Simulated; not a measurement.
**Al₂ClFH₄Si: density, localisation and related maps**

```xyz
9

Al   -2.0153   -0.9892    1.3031
Al    0.5468   -3.5781   -0.7339
Cl   -3.2410   -3.8757   -0.6291
F    -0.6823   -0.0610    1.6715
Si   -1.5545   -3.2790    0.5172
H    -3.4296   -0.2882    1.4523
H    -1.5536   -4.1717    1.7195
H     0.5588   -3.5870   -2.3219
H     1.8986   -3.6917    0.0970
```

Geometry: B3LYP/6-31G*.

All numbers below come from isolated molecule in a Gaussian basis; Kohn-Sham density functional theory, functional PBE0.

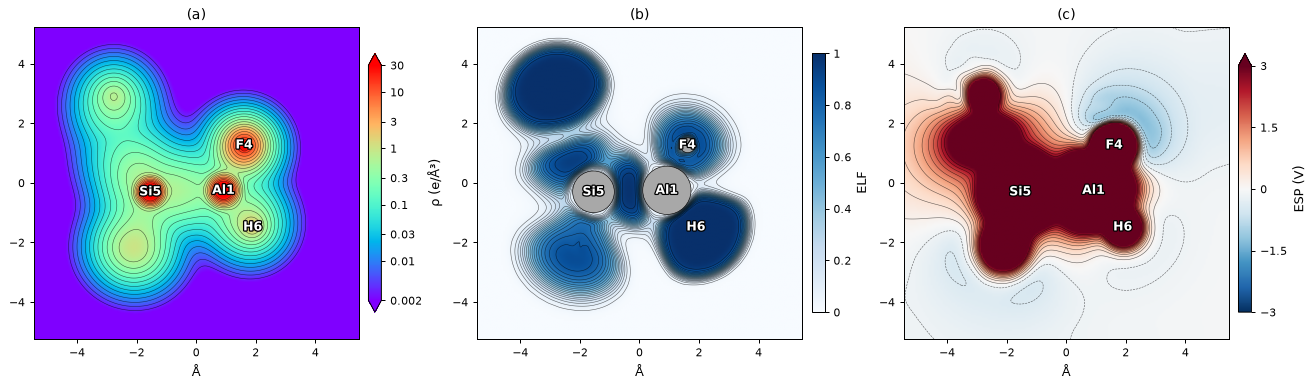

Figure 1. (a) total electron density; (b) electron localisation function; (c) electrostatic potential on the plane of atoms F4, Al1 and Si5. Grey discs cover the atomic cores in the ELF map.

### Interpret the plot.

- Atoms in the plane: Al, F, Si and H.
- Al–F (1.67 Å): ρ is about 0.87 e/Å³ halfway; the ELF peaks at about 0.85 in the valence shell of F, 0.6 Å from its nucleus, and is about 0.35 at the midpoint.
- Al–Si (2.46 Å): ρ is about 0.49 e/Å³ halfway; the ELF peaks at about 1 between the atoms; a shared electron pair.
- Al–H (1.59 Å): ρ is about 0.57 e/Å³ halfway; the ELF climbs to about 1 towards the hydrogen.
- The ELF also peaks beside Cl3 and F4, away from the bonds: lone-pair regions.
- In this plane, outside the dense part of the molecule, the potential is most negative (−1.3 V) near F4.

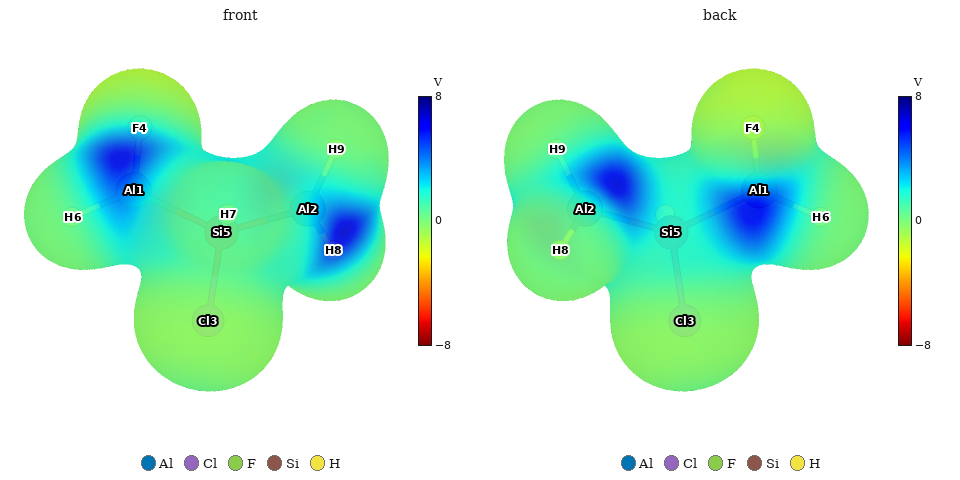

Figure 2. The molecular electrostatic potential painted on the density surface at 0.004 e/bohr³, seen from the front and from behind; the colour scale runs from red (negative) to blue (positive).

### Where is the surface potential most negative and most positive?

The most negative region (about −1.2 V) lies over F4, the most positive (about +6.2 V) over Al1 and Al2. Cl3 shows a σ-hole: about +0.3 V at the tip opposite its bond, against about −0.3 V on its flanks.

### What dipole moment does the calculation give?

Its dipole moment is 0.80 D.

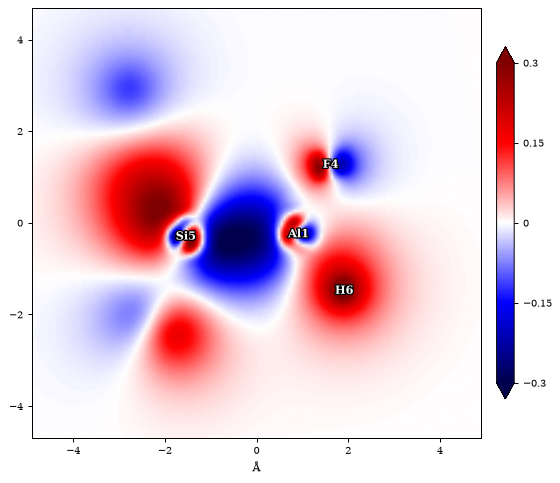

Figure 3. One frontier orbital on the plane of atoms Si5, Al1 and H6 (values in Å⁻³ᐟ²; the overall sign is arbitrary).

### Which orbital is it: HOMO or LUMO?

The HOMO, at −7.26 eV. Its weight (Hirshfeld) is mainly on Si5 (about 35 %), Al2 (about 20 %), Al1 (about 15 %), Cl3 (about 15 %) and H6 (about 5 %).

Time and hardware: the run behind this (9 atoms in its input) took 13 s on one thread of Intel Xeon 6975P-C (Granite Rapids). Command: `dft run input.yaml --threads 1 --pin off --max-ram 2610MiB --events-out events.jsonl --progress --plain --runs-dir runs`. The host was shared, and the program was a development build.
